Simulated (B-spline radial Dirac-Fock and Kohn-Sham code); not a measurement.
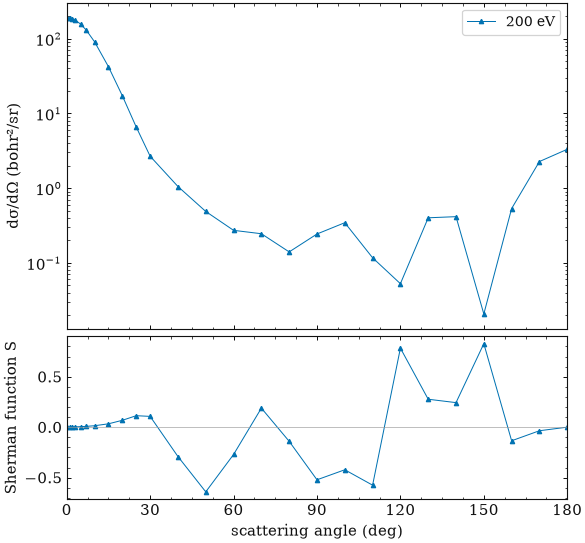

Differential cross section for elastic electron scattering and the Sherman function against angle at 200 eV, computed at the marked angles. It refers to neutral tennessine. Computed with a radial B-spline solver: Dirac partial waves in the static Dirac–Fock field with Furness–McCarthy exchange, no polarisation or absorption.

What does this calculation give for the integrated and first transport cross sections at 200 eV, and for the share scattered backwards?

32.6 and 4.96 bohr²; 6.2 % goes into the backward hemisphere.

By what factor does the cross section at 200 eV drop from 0° to 180°?

From 191 to 3.3 bohr²/sr, a factor of 58.

How polarised can the scattered electrons become at 200 eV?

The Sherman function reaches 0.83 near 150° on this grid. Near a deep minimum it can peak far higher between the marked angles.
